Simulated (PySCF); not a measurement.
## Electronic structure of C$_{5}$H$_{9}$NOSi (SMILES O=C1CC=C([SiH3])CN1) in real space

The calculation's input:

```
{"job": {"kind": "nmr", "xc": "PBE0", "basis": "pcSseg-1"}, "charge": 0, "multiplicity": 1}
O     -2.923860    -0.539707     1.418734
C     -1.974363    -0.211194     0.739815
C     -1.581333    -0.908184    -0.552933
C     -0.093554    -1.016118    -0.657228
C      0.695465    -0.024114    -0.256367
Si     2.574243    -0.038068    -0.341958
C      0.010628     1.192444     0.312813
N     -1.165526     0.816535     1.064539
H     -1.964038    -0.296177    -1.378098
H     -2.072456    -1.879928    -0.595870
H      0.314415    -1.929324    -1.062956
H      3.105379     0.074541     1.019471
H      3.006989     1.127852    -1.119203
H      3.018215    -1.275534    -0.978215
H     -0.268553     1.864788    -0.514475
H      0.683360     1.743870     0.972948
H     -1.372009     1.310349     1.919074
```

Launched as:

```sh
OMP_NUM_THREADS=1 python probes_run.py task.json out
```

Geometry: GFN2-xTB.

Method: PBE0/pcSseg-1, SCF density, gas phase, non-relativistic (PySCF).

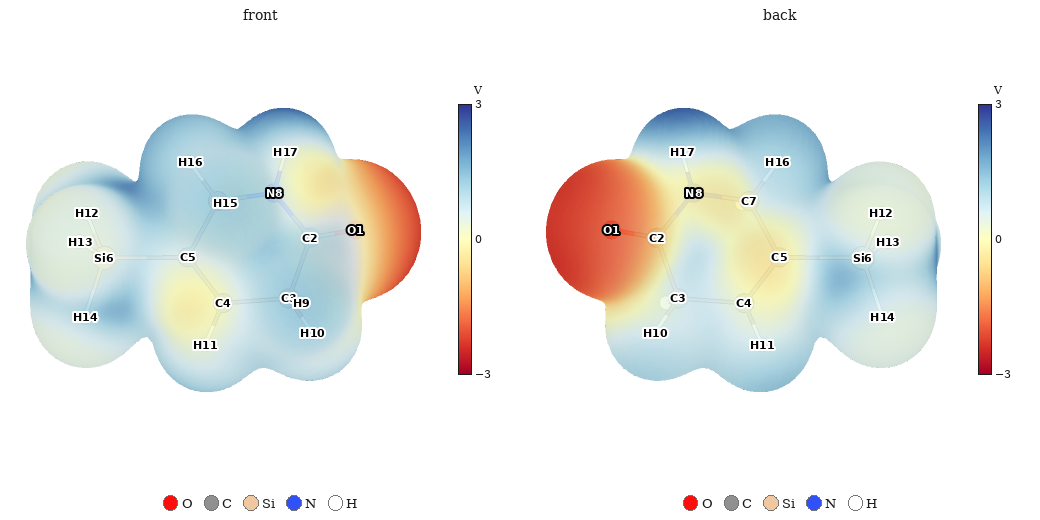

Figure 1. The molecular electrostatic potential painted on the density surface at 0.004 e/bohr³, seen from the front and from behind; the colour scale runs from red (negative) to blue (positive).

> Where is the surface potential most negative and most positive?

The most negative region (about −2.4 V) lies over O1, the most positive (about +2.5 V) over H17. O1 is a likely acceptor of a hydrogen bond.

> What dipole moment does the calculation give?

Its dipole moment is 3.59 D.

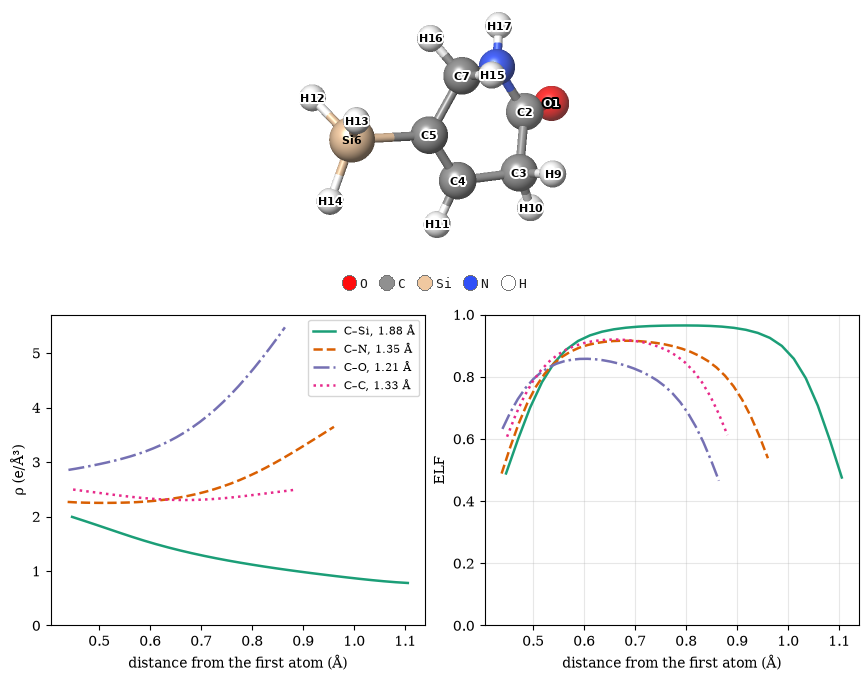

Figure 2. Total electron density and electron localisation function along straight lines between neighbouring atoms. The curves leave out the atomic cores. The structure is drawn too.

> What can be read from the curves?

C–Si (1.88 Å): the density is about 0.93 e/Å³ at the midpoint; the ELF peaks at about 0.95 between the atoms (localised, covalent bonding).
C–N (1.35 Å): the density is about 2.4 e/Å³ at the midpoint; the ELF peaks at about 0.90 between the atoms (a covalent bond).
C–O (1.21 Å): ρ at the midpoint is about 3.3 e/Å³; the ELF peaks at about 0.85 between the atoms; a short, multiple covalent bond.
C–C (1.33 Å): ρ at the midpoint is about 2.3 e/Å³; the ELF peaks at about 0.90 between the atoms: a short, multiple covalent bond.

Run time: the PBE0/pcSseg-1 NMR shielding run behind this (17 atoms in its input) took 40 s of wall time on one thread of Arm Neoverse V1, with a peak memory of 0.84 GiB. The host was shared with other jobs, which can slow a run.
